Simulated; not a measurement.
**Rh⁺: atomic calculation**

The rhodium ion Rh⁺ in the configuration [Ar] 3d10 4s1.5 4p6 4d8 5p0.5 (4s: 1 up, 0.5 down, 4d: 5 up, 3 down, 5p: 0.5 up, 0 down). Computed at this level: scalar-relativistic Kohn-Sham, LDA (Slater exchange, Perdew-Wang correlation), spin-polarised, spherical densities, point nucleus (the in-house radial solver).

## The program's output
```
1s      1   1.0000        -846.03638351
2s      1   1.0000        -123.07070694
2p      1   3.0000        -110.41964429
3s      1   1.0000         -22.34416738
3p      1   3.0000         -18.18545571
3d      1   5.0000         -11.51383364
4s      1   1.0000          -3.48144313
4p      1   3.0000          -2.29819870
4d      1   5.0000          -0.63333597
5p      1   0.5000          -0.27976306
1s      2   1.0000        -846.03015450
2s      2   1.0000        -123.05485814
2p      2   3.0000        -110.40621736
3s      2   1.0000         -22.32941774
3p      2   3.0000         -18.16971389
3d      2   5.0000         -11.49512677
4s      2   0.5000          -3.41175648
4p      2   3.0000          -2.22918200
4d      2   3.0000          -0.57292988
5p      2   0.0000          -0.25389812
Etot -4777.691603856551
Ekin 4946.648662150517
Encl -11518.797530254704
Eh 1927.9371917676162
Exc -133.479927519981
err 6.442496018187457e-10
it 15
```

## Orbitals

```
orbital  occupation  energy (eV)  ⟨r⟩ (bohr)  outer maximum (bohr)
  1s up           1     −23021.8     0.03266                0.0212
1s down           1     −23021.7     0.03266                0.0212
  2s up           1      −3348.9      0.1421                 0.120
2s down           1      −3348.5      0.1421                 0.120
  2p up           3      −3004.7      0.1238                0.0958
2p down           3      −3004.3      0.1238                0.0958
  3s up           1     −608.016      0.3914                 0.352
3s down           1     −607.614      0.3913                 0.352
  3p up           3     −494.851      0.3910                 0.345
3p down           3     −494.423      0.3909                 0.345
  3d up           5     −313.307      0.3707                 0.291
3d down           5     −312.798      0.3705                 0.291
  4s up           1      −94.735      0.9757                 0.879
4s down         0.5      −92.839      0.9759                 0.878
  4p up           3      −62.537       1.073                 0.940
4p down           3      −60.659       1.075                 0.940
  4d up           5      −17.234       1.477                  1.13
4d down           3      −15.590       1.501                  1.13
  5p up         0.5       −7.613       3.602                  3.03
5p down           0       −6.909       3.722                  3.10
```

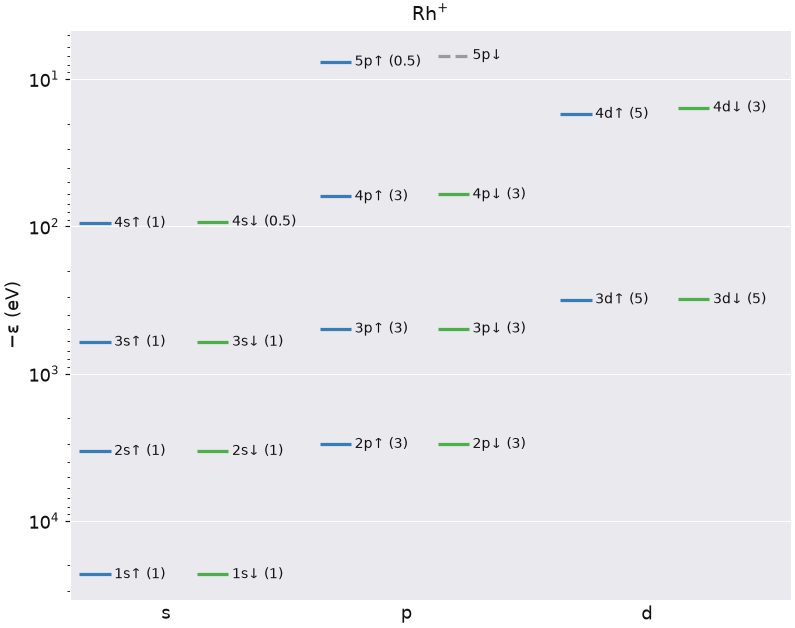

The occupied levels and a few empty ones, on a logarithmic scale of binding energy, are drawn by angular momentum (occupations in brackets, up spins at the left of each column and down spins at the right, empty levels dashed). The highest occupied level is 5p up at −7.61 eV. The highest 7 occupied levels, from the top down, are 5p up (−7.61 eV), 4d down (−15.6 eV), 4d up (−17.2 eV), 4p down (−60.7 eV), 4p up (−62.5 eV), 4s down (−92.8 eV), 4s up (−94.7 eV). The lowest empty level drawn is 5p down at −6.91 eV. The largest exchange splitting (down less up) among the shells drawn in both spins is that of 4s, 1.90 eV. The open 4s shell lies under a filled one.

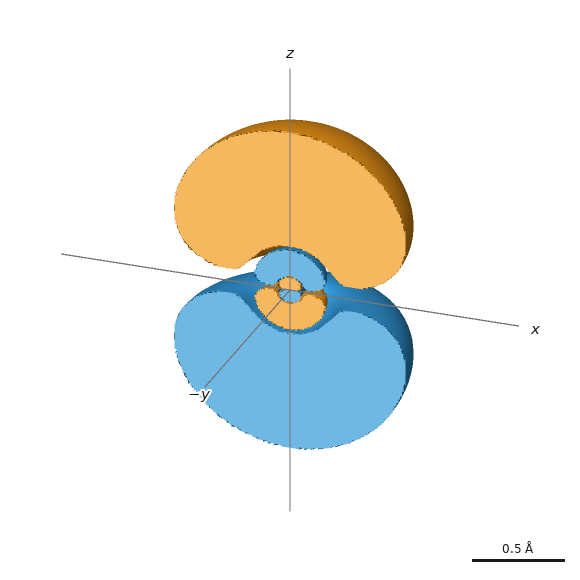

One occupied orbital of up spin is shown. The surface of constant |ψ| that holds about 90 % of the electron is drawn, orange where ψ is positive and blue where it is negative, with the half in front of the xz plane cut away and the cut face painted. The radial function comes from the spherical calculation and is multiplied by a real spherical harmonic; the overall sign is chosen so that the largest lobe of P(r) is positive; at the scalar-relativistic level it is the large component. It is 4p(z) of up spin. It has the nodal plane xy and 2 radial nodes, at r = 0.147 and 0.472 bohr. The outermost maximum of P² lies at 0.940 bohr, ⟨r⟩ = 1.07 bohr, 90 % of the charge lies within 1.59 bohr, and the eigenvalue is −62.5 eV, with 3 electrons in the shell for this spin.

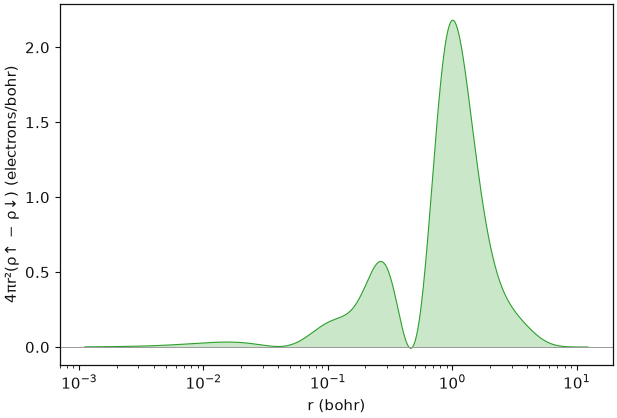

The radial spin density. The curve integrates to 3 unpaired electrons, held by 4s (+0.5), 4d (+2) and 5p (+0.5). Its largest value, 2.18 electrons/bohr, lies near r = 1.0 bohr. Regions of the opposite sign are negligible.

## The input
```
Z 45
configuration [Ar] 3d10 4s1.5 4p6 4d8 5p0.5
relativity scalar-relativistic
functional lda,pw
spin polarised
nucleus point
c 137.035999084
```

Energies in input and log are in hartree, lengths in bohr.

## Summary

- outcome: converged
- total energy: −4777.6916 hartree
- kinetic energy: 4946.6487 hartree
- electron–nucleus energy: −11518.7975 hartree
- Hartree energy: 1927.9372 hartree
- exchange–correlation energy: −133.479928 hartree
- radius at density 0.001 e/bohr³: 4.02 bohr
- SCF iterations: 15
- hardware: 1 CPU thread, shared host

Timing: the run behind this took 0.2 s (wall time) on one thread (processor not recorded).
